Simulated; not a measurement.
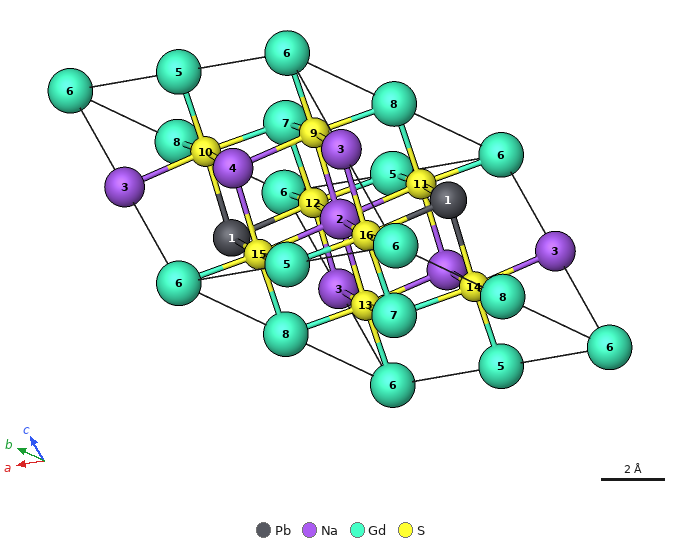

**Figure 1.** The structure (ball-and-stick view of the cell of the calculation, seen at an oblique angle; atoms are numbered from 1 in the order of the input). An atom can appear more than once, as a periodic image.

## Single-point calculation of Na3Gd4PbS8

Na3Gd4PbS8 (defect cell, 16 atoms in the cell), set up with DFT, b3-lyp, plane waves, PAW.

The input
```yaml
crystal:
  lattice:
    - [4.0349773448, -6.9887857686, 0.0]
    - [8.0699546896, 0.0, 0.0]
    - [4.0349773448, -2.3295952562, 6.6751677617]
  atoms:
    - { symbol: Pb, position: [1.0, 0.5, 0.5] }
    - { symbol: Na, position: [0.5, 0.5, 0.5] }
    - { symbol: Na, position: [0.0, 0.0, 0.5] }
    - { symbol: Na, position: [0.5, 1.0, 0.5] }
    - { symbol: Gd, position: [0.5, 0.0, 0.0], spin: 7.59 }
    - { symbol: Gd, position: [1.0, 1.0, 0.0], spin: 7.59 }
    - { symbol: Gd, position: [0.5, 0.5, 0.0], spin: 7.59 }
    - { symbol: Gd, position: [0.0, 0.5, 0.0], spin: 7.59 }
    - { symbol: S, position: [0.2435340838, 0.7435340838, 0.7693977485] }
    - { symbol: S, position: [0.7428785304, 0.7458557393, 0.7683871998] }
    - { symbol: S, position: [0.2458557393, 0.2428785304, 0.7683871998] }
    - { symbol: S, position: [0.7428785304, 0.2428785304, 0.7683871998] }
    - { symbol: S, position: [0.7564659162, 0.2564659162, 0.2306022515] }
    - { symbol: S, position: [0.2571214696, 0.2541442607, 0.2316128002] }
    - { symbol: S, position: [0.7541442607, 0.7571214696, 0.2316128002] }
    - { symbol: S, position: [0.2571214696, 0.7571214696, 0.2316128002] }
  host:
    lattice:
      - [2.0174886724, 1.1647976281, 6.6751677617]
      - [-2.0174886724, 1.1647976281, 6.6751677617]
      - [0.0, -2.3295952562, 6.6751677617]
    atoms:
      - { symbol: Na, position: [0.5, 0.5, 0.5] }
      - { symbol: Gd, position: [0.0, 0.0, 0.0] }
      - { symbol: S, position: [0.2573447496, 0.2573447496, 0.2573447496] }
      - { symbol: S, position: [0.7426552504, 0.7426552504, 0.7426552504] }
basis:
  ecutwfc: 420
  xc_grid: 2
kpoints:
  mp_grid: { grid: [2, 2, 2], shift: [0.0, 0.0, 0.0] }
hamiltonian:
  xc: b3-lyp
scf:
  occupations: { method: gaussian, width: 0.02 }
  lower_state_search: "off"
  max_iter: 60
output:
  forces: true
  eigenvalues: true
magnetization:
  spin_polarized: true
```

Launch command:
```bash
dft run input.yaml --threads 8 --pin off --max-ram 14336MiB --backend cpu --events-out ev --progress --plain --runs-dir out
```

Log
```
Error: YAML parse error: error: line 39 column 7: hamiltonian.xc: unknown variant `b3-lyp`, expected one of `lda`, `lda-pw`, `pw92`, `pbe`, `pbesol`, `rpbe`, `revpbe`, `blyp`, `pbe0`, `revpbe0`, `b3lyp`, `b3lyp5`, `hse06`, `wpbeh`, `hiss`, `lc_wpbe`, `cam_b3lyp`, `hf`, `r2scan`, `r2scanh`, `r2scan0`, `r2scan50`
  --> <input>:39:7
   |
37 |   mp_grid: { grid: [2, 2, 2], shift: [0.0, 0.0, 0.0] }
38 | hamiltonian:
39 |   xc: b3-lyp
   |       ^ hamiltonian.xc: unknown variant `b3-lyp`, expected one of `lda`, `lda-pw`, `pw92`, `pbe`, `pbesol`, `rpbe`, `revpbe`, `blyp`, `pbe0`, `revpbe0`, `b3lyp`, `b3lyp5`, `hse06`, `wpbeh`, `hiss`, `lc_wpbe`, `cam_b3lyp`, `hf`, `r2scan`, `r2scanh`, `r2scan0`, `r2scan50`
40 | scf:
41 |   occupations: { method: gaussian, width: 0.02 }
   |
```

What the run reported

| quantity | value |
| --- | --- |
| outcome | refused by the program |
| hardware | 8 threads of Arm Neoverse V1, 24 GiB of memory available, shared host |

What went wrong

A setting was made wrong on purpose: an unknown functional (`hamiltonian.xc`). The program refused the input: “YAML parse error: error: line 39 column 7: hamiltonian.xc: unknown variant `b3-lyp`, expected one of `lda`, `lda-pw`, `pw92`, `pbe`, `pbesol`, `rpbe`, `revpbe`, `blyp`, `pbe0`, `revpbe0`, `b3lyp`, `b3lyp5`, `hse06`, `wpbeh`, `hiss`, `lc_wpbe`, `cam_b3lyp`, `hf`, `r2scan`, `r2scanh`, `r2scan0`, `r2scan50` …”

Run time: the run behind this (16 atoms in its input) lasted 0.02 s of wall time on 8 threads of Arm Neoverse V1. The machine was shared, and the program was a development build.
